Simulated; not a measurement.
# Where the states of liquid mixture of trimethyl phosphate and ethylene glycol at 300 K lie

Liquid mixture of trimethyl phosphate and ethylene glycol at 300 K. The cell, 197 atoms, is a snapshot of molecular dynamics with a classical force field. Computed with PBE (a plane-wave cutoff of 420 eV and the Γ point alone). The curves show what each element contributes.

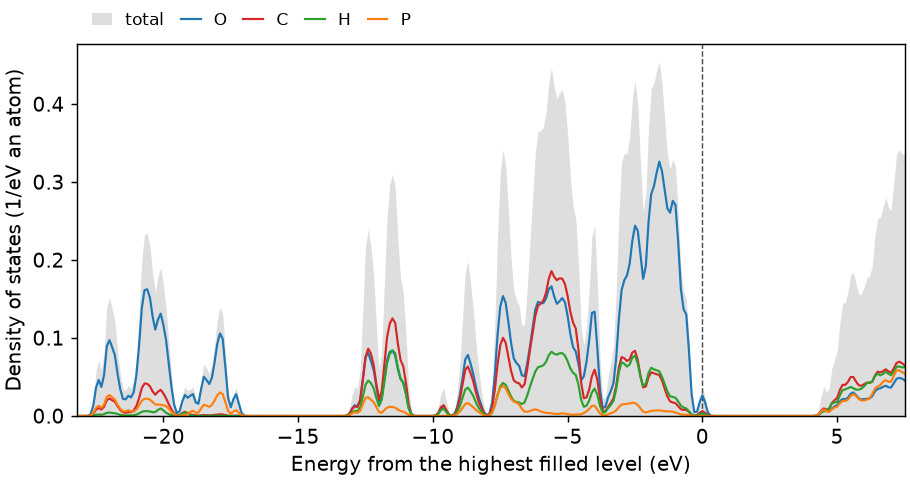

Filled and empty levels are 4.5 eV apart. Only the Γ point was run; other k-points may narrow this a little. The uppermost 1.5 eV of filled states are mostly O p (about 85 %). Above the gap the curves fall short of the total, since atomic orbitals describe the empty states only in part. Gaps from PBE are as a rule too small. This cell is one sample of the disorder; single levels at the edges of the gap, and with them its width, differ from sample to sample.

Cost of the run (SCF and DOS, PBE+D3(BJ), P11H105C35O46, 197 atoms, k-mesh 1×1×1, cutoff 420 eV): 13 s of wall time on 8 threads of Intel Xeon 6975P-C (Granite Rapids), shared host.
